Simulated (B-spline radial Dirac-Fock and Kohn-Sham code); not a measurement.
The ion Pa⁶⁺, configuration [Xe] 4f14 5d10 6s2 6p5. Level of theory: independent-particle rates on relativistic LDA orbitals of the hole state (multipoles to L = 3), energies from Dirac–Fock ΔSCF; calculated with a B-spline radial code. Widths ruled by Coster–Kronig decay come out up to twice the measured ones in this model.

Before looking at the plot, say what to expect. Its caption: X-ray emission lines that fill an N4 (4d3/2) hole, broadened by a Gaussian of 8.0 eV full width, on a logarithmic intensity axis. Multiplet splitting by the open shell is left out.

The strongest line is N4-N6 at 384.2 eV with 72.3 % of the photons, then N4-O2 at 505.3 eV (21 %), N4-P2 at 736.2 eV (3.8 %), N4-O3 at 555.7 eV (2.4 %), N4-P3 at 747.2 eV (0.45 %). The hole has a width of 5.35 eV and a fluorescence yield of 6.96 × 10⁻⁴.

The result:

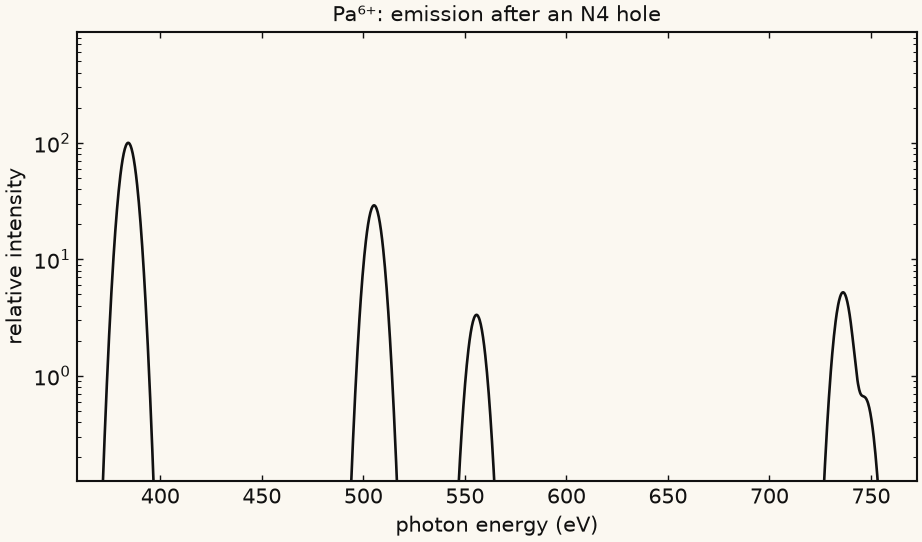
